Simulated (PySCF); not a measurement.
## Excited-state calculation, with input and output: C$_{4}$H$_{6}$GeS

C$_{4}$H$_{6}$GeS, computed with TDDFT revPBE/6-31G*, vertical, gas phase, core orbitals frozen in the response (PySCF 2.14.0).

The geometry comes from this level: GFN2-xTB. It belongs to a series of runs on one base structure; here: revPBE/6-31G*; 3 states; guess atom.

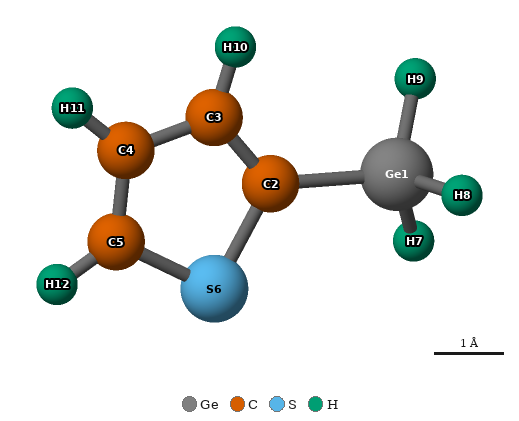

Fig. 1: The input geometry (ball-and-stick view, seen at a tilt; atoms are numbered from 1 in the order of the input). Sticks mark near contacts.

Key numbers

```csv
quantity,value
outcome,converged
total energy,−2630.616395 hartree
HOMO,−5.56 eV
LUMO,−1.09 eV
dipole moment,0.84 D
mean polarisability,78.11 a.u.
lowest singlet excitation,5.56 eV
hardware,"1 CPU thread, shared host"
wall time,18 s
peak memory,0.48 GiB
```

Settings chosen away from the usual ones: revPBE/6-31G*; 3 states; guess atom. Spin–orbit coupling is left out, which matters for the heavy atoms.

Input
```
{"job": {"kind": "uv", "xc": "revPBE", "basis": "6-31G*", "nstates": 3, "ntriplets": 5, "tda": false, "scf": {"guess": "atom"}}, "charge": 0, "multiplicity": 1}
Ge     2.247913    -0.070436    -0.247590
C      0.320151    -0.021894    -0.160264
C     -0.493494     0.193047     0.912671
C     -1.867489     0.132274     0.597527
C     -2.084633    -0.127960    -0.716776
S     -0.616946    -0.303891    -1.587747
H      2.701518     0.412227    -1.582610
H      2.762513    -1.459189    -0.048654
H      2.817453     0.797631     0.824025
H     -0.112144     0.394310     1.899988
H     -2.654524     0.277261     1.316664
H     -3.019121    -0.224064    -1.233259
```

The first line tells a small driver script what to run in PySCF; the rest is the geometry in Å.

Run as:
```bash
OMP_NUM_THREADS=1 python <driver script> task.json out
```

The program's output
```
final grid: 101848 points
cycle   1  E = -2630.1916744946  dE =  1.814e+00  |g| = 1.242e+00  |ddm| = 4.110e+00
cycle   2  E = -2628.7628282879  dE =  1.429e+00  |g| = 2.468e+00  |ddm| = 4.768e+00
cycle   3  E = -2630.5827227879  dE = -1.820e+00  |g| = 3.261e-01  |ddm| = 4.158e+00
cycle   4  E = -2630.5781804204  dE =  4.542e-03  |g| = 3.625e-01  |ddm| = 7.932e-01
cycle   5  E = -2630.6151435364  dE = -3.696e-02  |g| = 6.165e-02  |ddm| = 4.155e-01
cycle   6  E = -2630.6160635983  dE = -9.201e-04  |g| = 3.445e-02  |ddm| = 1.143e-01
cycle   7  E = -2630.6163827339  dE = -3.191e-04  |g| = 6.672e-03  |ddm| = 3.765e-02
cycle   8  E = -2630.6163913724  dE = -8.639e-06  |g| = 3.734e-03  |ddm| = 1.046e-02
cycle   9  E = -2630.6163952633  dE = -3.891e-06  |g| = 5.119e-04  |ddm| = 4.578e-03
cycle  10  E = -2630.6163953512  dE = -8.785e-08  |g| = 1.300e-04  |ddm| = 8.254e-04
cycle  11  E = -2630.6163953543  dE = -3.074e-09  |g| = 3.701e-05  |ddm| = 1.584e-04
cycle  12  E = -2630.6163953545  dE = -2.683e-10  |g| = 5.336e-06  |ddm| = 3.956e-05
converged SCF energy = -2630.6163953545

Static polarisability (au): isotropic 78.109, principal 45.838 83.355 105.134

Singlet excitations
state   eV       nm        f      main configurations
  1   5.5587    223.0   0.15424   H->L 0.76, H-1->L 0.11
  2   5.7356    216.2   0.07430   H-1->L 0.67, H->L 0.16, H->L+3 0.10
  3   5.7494    215.6   0.01148   H->L+1 0.89

Triplet excitations (Tamm-Dancoff, eV): 3.7693 4.5260 5.4330 5.8543 5.8703
```

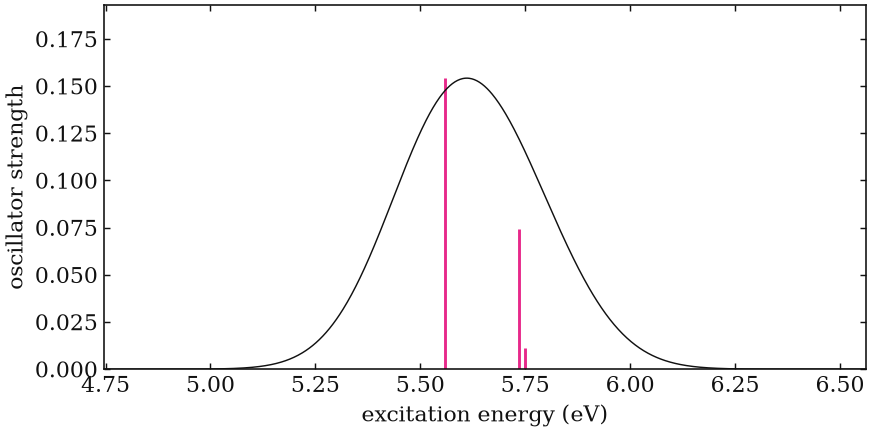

Fig. 2: Computed excitations as sticks (degenerate states added up, dark ones marked on the axis), with a Gaussian envelope of 0.35 eV full width at half maximum, scaled to the tallest. Of the 3 states the lowest lies at 5.56 eV (f = 0.154); the strongest line is at 5.56 eV, or 223 nm (f = 0.154).

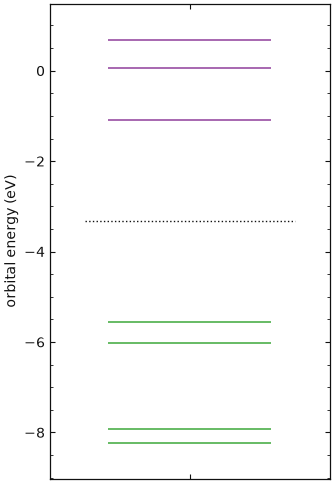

Fig. 3: Orbital energies near the frontier; the dotted line parts filled from empty levels, and levels within 0.02 eV of each other stand side by side. Highest filled −5.56 eV, lowest empty −1.09 eV, 4.47 eV apart.

Hardware: one thread of Arm Neoverse V1. The machine was shared with other jobs.
